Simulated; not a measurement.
# Dielectric response of MgO (001) films

How well do thin rocksalt MgO (001) films screen a perpendicular field?

Program: an electronic-structure code. Level of theory: plane-wave DFT, PBEsol, built-in PAW, in the first sound run; inputs show where later runs differ. Results are calculated unless marked as measured.

**1. The structure**

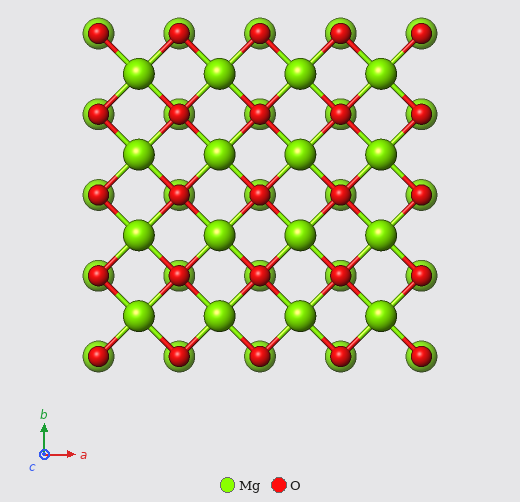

Start, viewed from above; magnesium green, oxygen red. 4×4×1 cells are drawn. Some periodic images of atoms are drawn too.

The cell holds 6 atoms: 3 Mg and 3 O. Cell: a = 2.977 Å, b = 2.977 Å, c = 22.210 Å, α = 90.0°, β = 90.0°, γ = 90.0°. It derives from MgO (rocksalt MgO). Vacuum lies along c.

**2. Relaxation, 6 atoms, units 3**

The structure is relaxed first, because levels and dipoles at a surface follow the positions of the outer atoms.

The input, input.yaml:

```yaml
crystal:
  lattice:
    - [2.97691955, 0.0, 0.0]
    - [0.0, 2.97691955, 0.0]
    - [0.0, 0.0, 22.21]
  atoms:
    - { symbol: Mg, position: [0.5, 0.5, 0.4052228726] }
    - { symbol: O, position: [0.0, 0.0, 0.4052228726] }
    - { symbol: Mg, position: [0.0, 0.0, 0.5] }
    - { symbol: O, position: [0.5, 0.5, 0.5] }
    - { symbol: Mg, position: [0.5, 0.5, 0.5947771274] }
    - { symbol: O, position: [0.0, 0.0, 0.5947771274] }
kpoints:
  mp_grid: { grid: [10, 10, 1] }
hamiltonian:
  xc: pbesol
scf:
  occupations: { method: fixed }
  convergence: { dr2_threshold: 1.0e-09 }
efield:
  axis: 3
  dipole_correction: true
  ramp_position: 0.97
  ramp_width: 0.06
relax:
  f_tol: 0.003
  max_steps: 100
output:
  write_potential: true
  write_density: true
  volumetric_format: npy
```

Command:

```console
dft run input.yaml --threads 4 --pin off --max-ram 16384MiB --backend cpu --events-out ev --progress --plain --runs-dir out
```

Numbers of over 12 decimals in the logs are rounded to 6 here.

The program printed:

```text
Engine: dft, aarch64-unknown-linux-gnu
Pseudopotentials: kind: paw
Pseudopotential: Mg, paw, valence charge 10, recommended cutoff 420 eV (normal), Mg.paw
Pseudopotential: O, paw, valence charge 6, recommended cutoff 420 eV (normal), O.paw
Functional definition: PBEsol
  exchange = pbesol_x
  correlation = pbesol_c
Crystal: 6 atoms, lattice volume = 196.826 Å³
Basis set: ecut = 420 eV, 3727 PW (Γ), exchange–correlation on 40×40×300 points (8 copies of the dense FFT grid, shifted against one another)
Bands: 30, of which v1, the nominal top of the filled ones, is band 24 counted from 1 (23 counted from 0)
Symmetry: 8 space group operations
k-points: 21 of 100
Non-local potential: Mg, projectors of the file, l = 0: 3, l = 1: 2, l = 2: 1
Non-local potential: O, projectors of the file, l = 0: 2, l = 1: 2, l = 2: 1
PAW form: soft (Blöchl's): semilocal exchange-correlation on the pseudo side does not see the compensation charge
PAW frozen core: Mg, regenerated for the run's functional, and the local potential with it (the file was generated under x = pbe(κ = 0.804, μ = 0.219515), c = pbe(β = 0.066725))
PAW frozen core: O, regenerated for the run's functional, and the local potential with it (the file was generated under x = pbe(κ = 0.804, μ = 0.219515), c = pbe(β = 0.066725))
PAW one-centre angular grid: Mg, 110 points (default); XC on 64 Gauss nodes
PAW one-centre angular grid: O, 110 points (default); XC on 64 Gauss nodes
Initial density: superposition of atomic densities (neutral atoms: chi_scale 0, normalization atom), corrected by the library's trained network
Initial wavefunctions: pseudopotential atomic-orbital guess
Functional: x = pbesol(κ = 0.804, μ = 0.123457), c = pbesol(β = 0.046)
SCF iter   1: F=—  HF=-7426.498930 eV  |F-HF|=—  |Δ(HF+E_count)|=         —  Δρ=7.51e-3  dr2=9.29e-2  ethr=1.77e-3  p=0.000 e·Å  D=4.48e-14 V/Å  ΔV_dip=-0.00 eV  dr2_dipole=2.42e-11  V_vac-E_F(+/−)=5.07/5.07 eV  ⟨swp⟩=5.8  Hψ=2624  notcnv=0  defer=84
efield: sawtooth ramp at fractional position 0.9700 (set: `efield.ramp_position`, or a place that a band, a saddle search or an elastic batch's reference lends), width 0.0600; the density the first Hamiltonian is built on has a dipole p = 0.000 e·Å; the dipole correction subtracts the counter field D = 4.48e-14 V/Å, which shifts the + side's vacuum level by -0.00 eV against the − side's; the planar-averaged density in the ramp window peaks in size at 2.0e-5 e/Å³
preconditioner: auto → Resta (q_TF=auto, 2.157 Å⁻¹)  ε∞=2.1  [insulator: Δε(μ)=3.257 eV  Ē_g=12.563 eV  n_scr=26 (ndim 8)  ℏωp=13.0 eV  f_vac=0.663  ε∞_Penn≈2.1  vacuum switching on, ρ_ref=1.1e-2 e/Å³]
SCF iter   2: F=—  HF=-7426.476739 eV  |F-HF|=—  |Δ(HF+E_count)|=   2.22e-2  Δρ=2.62e-3  dr2=1.02e-2  ethr=1.93e-4  p=-0.000 e·Å  D=-2.19e-6 V/Å  ΔV_dip=0.00 eV  dr2_dipole=5.42e-11  V_vac-E_F(+/−)=5.17/5.17 eV  ⟨swp⟩=3.0  Hψ=1121  notcnv=0  defer=84
density mixer auto → msr1: gapped (density of states about μ 0.01 of a free-electron gas's, 26 screened modes)
SCF iter   3: F=—  HF=-7426.474370 eV  |F-HF|=—  |Δ(HF+E_count)|=   2.37e-3  Δρ=5.86e-4  dr2=8.54e-4  ethr=2.13e-5  p=-0.000 e·Å  D=-8.62e-7 V/Å  ΔV_dip=0.00 eV  dr2_dipole=1.84e-12  V_vac-E_F(+/−)=5.04/5.04 eV  ⟨swp⟩=3.0  Hψ=928  notcnv=0  defer=84
SCF iter   4: F=—  HF=-7426.474394 eV  |F-HF|=—  |Δ(HF+E_count)|=   2.43e-5  Δρ=2.94e-4  dr2=1.15e-4  ethr=1.78e-6  p=-0.000 e·Å  D=-1.67e-7 V/Å  ΔV_dip=0.00 eV  dr2_dipole=2.20e-16  V_vac-E_F(+/−)=4.98/4.98 eV  ⟨swp⟩=3.9  Hψ=1281  notcnv=0  defer=84
SCF iter   5: F=—  HF=-7426.474405 eV  |F-HF|=—  |Δ(HF+E_count)|=   1.11e-5  Δρ=9.70e-5  dr2=1.41e-5  ethr=2.39e-7  p=-0.000 e·Å  D=-1.46e-7 V/Å  ΔV_dip=0.00 eV  dr2_dipole=6.52e-14  V_vac-E_F(+/−)=4.96/4.96 eV  ⟨swp⟩=2.0  Hψ=891  notcnv=0  defer=84
SCF iter   6: F=—  HF=-7426.474411 eV  |F-HF|=—  |Δ(HF+E_count)|=   5.83e-6  Δρ=2.53e-5  dr2=9.40e-7  ethr=2.94e-8  p=-0.000 e·Å  D=-1.65e-8 V/Å  ΔV_dip=0.00 eV  dr2_dipole=4.85e-16  V_vac-E_F(+/−)=4.95/4.95 eV  ⟨swp⟩=2.1  Hψ=877  notcnv=0  defer=84
SCF iter   7: F=—  HF=-7426.474412 eV  |F-HF|=—  |Δ(HF+E_count)|=   1.50e-6  Δρ=7.08e-6  dr2=9.05e-8  ethr=1.96e-9  p=0.000 e·Å  D=1.26e-8 V/Å  ΔV_dip=-0.00 eV  dr2_dipole=1.91e-16  V_vac-E_F(+/−)=4.95/4.95 eV  ⟨swp⟩=2.5  Hψ=903  notcnv=0  defer=84
SCF iter   8: F=—  HF=-7426.474412 eV  |F-HF|=—  |Δ(HF+E_count)|=   9.12e-8  Δρ=2.48e-6  dr2=9.78e-9  ethr=1.89e-10  p=-0.000 e·Å  D=-4.39e-9 V/Å  ΔV_dip=0.00 eV  dr2_dipole=3.20e-16  V_vac-E_F(+/−)=4.95/4.95 eV  ⟨swp⟩=2.0  Hψ=788  notcnv=0  defer=84
SCF iter   9: F=-7426.474412 eV  HF=-7426.474412 eV  |F-HF|=3.03e-10  |Δ(HF+E_count)|=   2.15e-9  Δρ=4.85e-7  dr2=3.83e-10  ethr=2.08e-12  p=0.000 e·Å  D=2.94e-9 V/Å  ΔV_dip=-0.00 eV  dr2_dipole=3.60e-17  V_vac-E_F(+/−)=4.95/4.95 eV  ⟨swp⟩=7.3  Hψ=3940  notcnv=0
SCF 1 converged in 9 iterations: F = -7426.474412 eV  dr2 = 3.83e-10
  greatest PAW one-centre occupation: 1.000 electrons in one spin orbital (limit 2), on the Mg atom at site 2 (counted from 0), in its partial waves of l = 0
relax step   1: F+E_penalty+E_count = -7426.47441243 eV  Δ(F+E_penalty+E_count) = +0.000e0 eV  max|allowed force component| = 4.463e-1 eV/Å  Δτ_max = 0.0000 Å  (9 SCF iters, accepted)
Initial density: handed on by an earlier stage of this run
Initial wavefunctions: those handed on with the density
iter 1 solved again at ethr=2.98e-5 eV; its pass at ethr=3.10e-3 eV (dr2=1.43e-2 eV) is discarded
SCF iter   1: F=—  HF=-7426.497434 eV  |F-HF|=—  |Δ(HF+E_count)|=         —  Δρ=1.09e-3  dr2=1.48e-2  ethr=2.98e-5  p=0.000 e·Å  D=2.94e-9 V/Å  ΔV_dip=-0.00 eV  dr2_dipole=9.58e-15  V_vac-E_F(+/−)=4.97/4.97 eV  ⟨swp⟩=2.7  Hψ=2118  notcnv=0  defer=84
efield: sawtooth ramp at fractional position 0.9700 (set: `efield.ramp_position`, or a place that a band, a saddle search or an elastic batch's reference lends), width 0.0600; the density the first Hamiltonian is built on has a dipole p = 0.000 e·Å; the dipole correction subtracts the counter field D = 2.94e-9 V/Å, which shifts the + side's vacuum level by -0.00 eV against the − side's; the planar-averaged density in the ramp window peaks in size at 7.0e-6 e/Å³
preconditioner: auto → Resta (q_TF=auto, 2.157 Å⁻¹)  ε∞=2.0  [insulator: Δε(μ)=3.387 eV  Ē_g=12.675 eV  n_scr=26 (ndim 8)  ℏωp=13.0 eV  f_vac=0.665  ε∞_Penn≈2.0  vacuum switching on, ρ_ref=1.2e-2 e/Å³]
[...]
SCF iter   4: F=—  HF=-7426.493938 eV  |F-HF|=—  |Δ(HF+E_count)|=   3.72e-6  Δρ=2.61e-5  dr2=8.00e-7  ethr=1.47e-8  p=0.000 e·Å  D=2.52e-9 V/Å  ΔV_dip=-0.00 eV  dr2_dipole=3.71e-16  V_vac-E_F(+/−)=5.27/5.27 eV  ⟨swp⟩=2.1  Hψ=856  notcnv=0  defer=73  κ⁻¹=4.6e-4(r=3)
SCF iter   5: F=—  HF=-7426.493941 eV  |F-HF|=—  |Δ(HF+E_count)|=   2.58e-6  Δρ=8.35e-6  dr2=1.12e-7  ethr=1.67e-9  p=-0.000 e·Å  D=-1.05e-8 V/Å  ΔV_dip=0.00 eV  dr2_dipole=1.94e-16  V_vac-E_F(+/−)=5.27/5.27 eV  ⟨swp⟩=2.0  Hψ=864  notcnv=0  defer=67  κ⁻¹=2.6e-4(r=4)
SCF iter   6: F=—  HF=-7426.493941 eV  |F-HF|=—  |Δ(HF+E_count)|=   4.11e-8  Δρ=2.64e-6  dr2=1.08e-8  ethr=2.33e-10  p=-0.000 e·Å  D=-9.50e-9 V/Å  ΔV_dip=0.00 eV  dr2_dipole=1.09e-16  V_vac-E_F(+/−)=5.27/5.27 eV  ⟨swp⟩=2.0  Hψ=791  notcnv=0  defer=69  κ⁻¹=3.0e-6(r=5)
SCF iter   7: F=—  HF=-7426.493941 eV  |F-HF|=—  |Δ(HF+E_count)|=   6.01e-9  Δρ=1.32e-6  dr2=4.59e-9  ethr=2.26e-11  p=-0.000 e·Å  D=-1.88e-9 V/Å  ΔV_dip=0.00 eV  dr2_dipole=1.96e-16  V_vac-E_F(+/−)=5.27/5.27 eV  ⟨swp⟩=3.1  Hψ=1285  notcnv=0  defer=70  κ⁻¹=8.1e-7(r=6)
SCF iter   8: F=-7426.493941 eV  HF=-7426.493941 eV  |F-HF|=1.27e-10  |Δ(HF+E_count)|=  5.59e-10  Δρ=3.22e-7  dr2=2.93e-10  ethr=2.08e-12  p=-0.000 e·Å  D=-8.23e-9 V/Å  ΔV_dip=0.00 eV  dr2_dipole=1.42e-19  V_vac-E_F(+/−)=5.27/5.27 eV  ⟨swp⟩=7.0  Hψ=3710  notcnv=0
SCF 3 converged in 8 iterations: F = -7426.493941 eV  dr2 = 2.93e-10
relax step   3: F+E_penalty+E_count = -7426.49394078 eV  Δ(F+E_penalty+E_count) = -1.226e-3 eV  max|allowed force component| = 6.509e-3 eV/Å  Δτ_max = 0.0072 Å  (8 SCF iters, accepted)
SCF iter   1: F=—  HF=-7426.493960 eV  |F-HF|=—  |Δ(HF+E_count)|=         —  Δρ=7.15e-5  dr2=1.82e-5  ethr=1.29e-6  p=-0.000 e·Å  D=-8.23e-9 V/Å  ΔV_dip=0.00 eV  dr2_dipole=1.28e-15  V_vac-E_F(+/−)=5.27/5.27 eV  ⟨swp⟩=2.5  Hψ=1232  notcnv=0  defer=80
efield: sawtooth ramp at fractional position 0.9700 (set: `efield.ramp_position`, or a place that a band, a saddle search or an elastic batch's reference lends), width 0.0600; the density the first Hamiltonian is built on has a dipole p = -0.000 e·Å; the dipole correction subtracts the counter field D = -8.23e-9 V/Å, which shifts the + side's vacuum level by +0.00 eV against the − side's; the planar-averaged density in the ramp window peaks in size at 6.4e-6 e/Å³
preconditioner: auto → Resta (q_TF=auto, 2.157 Å⁻¹)  ε∞=2.0  [insulator: Δε(μ)=3.548 eV  Ē_g=12.846 eV  n_scr=26 (ndim 8)  ℏωp=13.0 eV  f_vac=0.664  ε∞_Penn≈2.0  vacuum switching on, ρ_ref=1.2e-2 e/Å³]
SCF iter   2: F=—  HF=-7426.493955 eV  |F-HF|=—  |Δ(HF+E_count)|=   4.33e-6  Δρ=2.88e-5  dr2=1.71e-6  ethr=3.80e-8  p=0.000 e·Å  D=4.17e-9 V/Å  ΔV_dip=-0.00 eV  dr2_dipole=1.04e-16  V_vac-E_F(+/−)=5.27/5.27 eV  ⟨swp⟩=2.0  Hψ=967  notcnv=0  defer=62  κ⁻¹=1.0e0(r=1)
density mixer auto → broyden: gapped, where msr1 would fit the directions that read negative (density of states about μ 0.01 of a free-electron gas's, 26 screened modes)
SCF iter   3: F=—  HF=-7426.493955 eV  |F-HF|=—  |Δ(HF+E_count)|=   9.08e-8  Δρ=1.35e-5  dr2=3.06e-7  ethr=3.56e-9  p=0.000 e·Å  D=8.80e-9 V/Å  ΔV_dip=-0.00 eV  dr2_dipole=3.34e-16  V_vac-E_F(+/−)=5.27/5.27 eV  ⟨swp⟩=2.0  Hψ=809  notcnv=0  defer=56  κ⁻¹=7.4e-2(r=2)
SCF iter   4: F=—  HF=-7426.493955 eV  |F-HF|=—  |Δ(HF+E_count)|=   3.08e-8  Δρ=5.64e-6  dr2=7.62e-8  ethr=6.37e-10  p=0.000 e·Å  D=1.89e-9 V/Å  ΔV_dip=-0.00 eV  dr2_dipole=3.88e-16  V_vac-E_F(+/−)=5.27/5.27 eV  ⟨swp⟩=2.0  Hψ=847  notcnv=0  defer=56  κ⁻¹=6.3e-3(r=3)
SCF iter   5: F=—  HF=-7426.493956 eV  |F-HF|=—  |Δ(HF+E_count)|=   2.95e-8  Δρ=1.29e-6  dr2=2.62e-9  ethr=1.59e-10  p=-0.000 e·Å  D=-1.11e-8 V/Å  ΔV_dip=0.00 eV  dr2_dipole=1.10e-15  V_vac-E_F(+/−)=5.27/5.27 eV  ⟨swp⟩=2.0  Hψ=790  notcnv=0  defer=57  κ⁻¹=3.1e-4(r=4)
SCF iter   6: F=-7426.493956 eV  HF=-7426.493956 eV  |F-HF|=6.30e-10  |Δ(HF+E_count)|=   2.81e-9  Δρ=4.90e-7  dr2=4.89e-10  ethr=2.08e-12  p=0.000 e·Å  D=3.71e-10 V/Å  ΔV_dip=-0.00 eV  dr2_dipole=9.93e-18  V_vac-E_F(+/−)=5.27/5.27 eV  ⟨swp⟩=9.0  Hψ=3683  notcnv=0
SCF 4 converged in 6 iterations: F = -7426.493956 eV  dr2 = 4.89e-10
relax step   4: F+E_penalty+E_count = -7426.49395553 eV  Δ(F+E_penalty+E_count) = -1.474e-5 eV  max|allowed force component| = 1.837e-3 eV/Å  Δτ_max = 0.0011 Å  (6 SCF iters, accepted)
NSCF: frozen V_eff on 21 k-points
the band table was solved once a step of the walk had ended and its energy, with any forces and stress, was formed, with the checks that follow a solve (4250 applications of the Hamiltonian). They found nothing against the state; the energy, forces and stress were not computed again (output.eigenvalues in the input reference)
WARN: The output density's exchange-correlation potential varies sharply where the density is thin. Do not read a vacuum level from v_tot or v_xc, or from such a field of the output density. On a cell that repeats whose density bears no net charge and no dipole along the vacuum's axis use v_es (v_loc + v_h of the components); under efield.dipole_correction with no amplitude use v_es + v_field, which holds any externa [...]
SCF converged after 6 iterations
Stability not checked: this state was not tested for a lower state beside it, because the mixer in use, unlike msr1, does not test its closes by its own steps (another_mixer; see scf.mixing.algorithm and scf.lower_state_search)
Free energy (F): -7426.493956 eV
Harris-Foulkes:  -7426.493956 eV  (|F-HF|=6.30e-10)
Internal energy: -7426.493956 eV  (E = F + TS)
E sigma→0 (E₀):  -7426.493956 eV
Fermi energy:    -1.483696 eV
Dipole field:    D = 0.000000 V/Å  (p = 0.000000 e·Å, saw-weighted, corrected)
Work function:   Φ+ = 5.2713 eV   Φ− = 5.2713 eV
Levels:          The Fermi level and band energies are counted from a zero that moves with the ramp; work functions are not
--- Per-component energies (eV) ---
  E_band       = -1329.919867
  E_kinetic    = 759.486292
  E_local      = -50914.021024  (includes V_loc(G=0)·N_el)
  E_nonlocal   = 431.202061
  E_hartree    = 24488.268560
  E_xc         = -309.419116
  E_vxc        = -398.513679  (∫ρ·V_xc dr)
  E_paw        = -1299.405479  (= ΣΔE_a)
  E_vpaw       = -184.617025  (= ΣTr[D̂ρ^β])
  E_aug_tail   = 0.007448  (compensation charges beyond the density's cutoff)
  E_efield     = 0.000000  (sawtooth field / dipole correction)
  E_vefield    = -0.000000  (∫n·V_field dr)
  E_ewald      = 19417.104852
  E_core_change = 0.282451  (= ΣΔE_core)
  E_smearing   = -0.000000  (= −TS)
  E_closure    = 0.000000  (closes the sum)
  Σ components = -7426.493956   (vs F -7426.493956, Δ=0.00e0)
--- Forces (eV/Å), atoms counted from 1 ---
  atom   1  Mg    -0.00000000     0.00000000    -0.00183652
  atom   2  O      0.00000000     0.00000000    -0.00101922
  atom   3  Mg     0.00000000     0.00000000    -0.00000006
  atom   4  O     -0.00000000     0.00000000     0.00000003
  atom   5  Mg     0.00000000     0.00000000     0.00183653
  atom   6  O      0.00000000     0.00000000     0.00101922
  max |Σ_I F_I| component: 3.18e-8 eV/Å
--- Band table (eV; the first three rows and the last of 21) ---
  k-point 0: bands = [... 20 lower, -1.8077, -1.8077, -1.4837, -1.4837, 2.0674, 2.6350, 3.7779, 4.3759, ... 2 higher]
  k-point 1: bands = [... 20 lower, -1.8853, -1.8003, -1.7434, -1.4988, 2.3789, 2.7824, 3.9703, 4.5508, ... 2 higher]
  k-point 2: bands = [... 20 lower, -2.3618, -1.7804, -1.7503, -1.5431, 3.0548, 3.1952, 4.5208, 5.0495, ... 2 higher]
  k-point 20: bands = [... 20 lower, -3.1589, -3.1365, -2.1708, -1.9350, 6.9916, 7.3252, 8.1077, 8.1077, ... 2 higher]
--- Relaxed structure (4 steps of the walk, 4 accepted, 0 SCFs on fresh bases) ---
  F+E_penalty+E_count = -7426.49395553 eV   max|allowed force component| = 1.837e-3 eV/Å
  atoms:
    - { symbol: Mg, position: [0.5, 0.5, 0.406044] }
    - { symbol: O, position: [0, 0.0, 0.404011] }
    - { symbol: Mg, position: [0, 0.0, 0.500000] }
    - { symbol: O, position: [0.5, 0.5, 0.500000] }
    - { symbol: Mg, position: [0.5, 0.5, 0.593956] }
    - { symbol: O, position: [0, 0.0, 0.595989] }
```

The job ended after 8.7 s (4 threads of Arm Neoverse V2, shared host; peak memory 0.38 GiB).

The steps of the relaxation:

```csv
step,energy less that of the first step (eV),largest force component (eV/Å)
1,0.0000,0.4463
2,-0.0183,0.1159
3,-0.0195,0.0065
4,-0.0195,0.0018
```

Forces are held to the 8 operations that the run works with; a distortion that breaks them can't arise in this run.

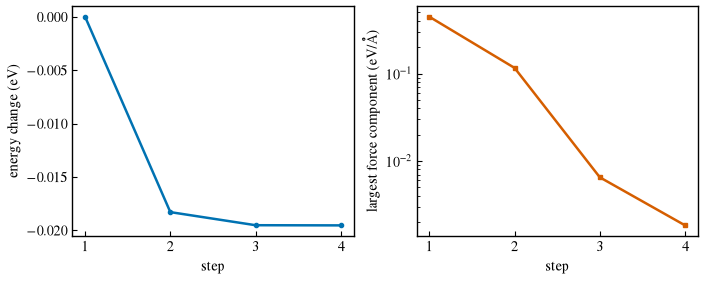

Energy and largest force along the relaxation.

The atoms that moved most (Å):

```csv
atom,dx,dy,dz,length
O2,0.000,0.000,-0.027,0.027
O6,0.000,0.000,0.027,0.027
Mg5,0.000,0.000,-0.018,0.018
Mg1,0.000,0.000,0.018,0.018
```

Final coordinates:

```cif
data_structure
_symmetry_space_group_name_H-M 'P 1'
_symmetry_Int_Tables_number 1
_cell_length_a 2.9769
_cell_length_b 2.9769
_cell_length_c 22.2100
_cell_angle_alpha 90.000
_cell_angle_beta 90.000
_cell_angle_gamma 90.000
_cell_volume 196.83
loop_
_atom_site_label
_atom_site_type_symbol
_atom_site_fract_x
_atom_site_fract_y
_atom_site_fract_z
_atom_site_occupancy
Mg1 Mg 0.50000 0.50000 0.40604 1
O2 O 0.00000 0.00000 0.40401 1
Mg3 Mg 0.00000 0.00000 0.50000 1
O4 O 0.50000 0.50000 0.50000 1
Mg5 Mg 0.50000 0.50000 0.59396 1
O6 O 0.00000 0.00000 0.59599 1
```

Numbers from this step:

| Property | Result |
| --- | --- |
| gap on the k-mesh | 3.551 eV |
| dipole along the normal | 5.05e-9 e·Å |
| ionisation energy, upper face | 5.271 eV |
| electron affinity, upper face | 1.720 eV |

Running mean over 2.105 Å of the planar mean; the ramp of the sawtooth is left out. Table of electron's electrostatic potential energy less the highest filled level by z:

```csv
z (Å),electron's electrostatic potential energy less the highest filled level (eV)
3,5.27
4,5.27
5,5.27
6,5.25
7,4.90
8,-0.448
9,-4.85
10,-5.09
11,-5.12
12,-5.10
13,-4.97
14,-2.27
15,4.60
16,5.23
17,5.27
18,5.27
19,5.27
```

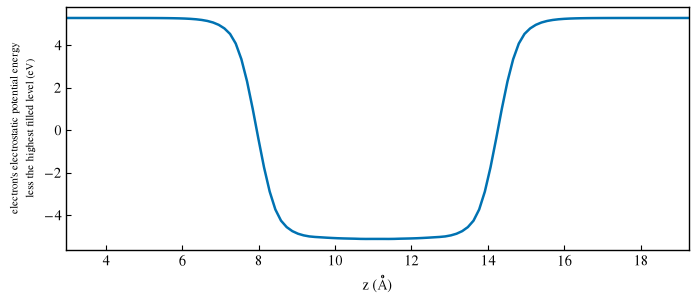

Electron's electrostatic potential energy less the highest filled level against z.

The relaxation took 4 steps and lowered the energy by 0.020 eV; the largest force on the free atoms ends at 0.0018 eV/Å.

The gap is 3.55 eV, with the valence edge 5.27 eV and the conduction edge 1.72 eV under the upper vacuum level.

(Continued in part 2 of 6.)

[Logs are printed without paths, hosts, clocks, repeated set-up lines and the standing remarks that a program may print on its own settings, such as how far it seeks lower states.]

[Hosts, paths, dates, database ids (printed as entryN), source tags and the programs' standing remarks are cut or masked in the printed files.]

[Maps of the electrostatic potential energy from the program leave out the sawtooth potential of an applied field or a dipole correction, so their vacuum need not be flat; planar profiles and work functions include it.]
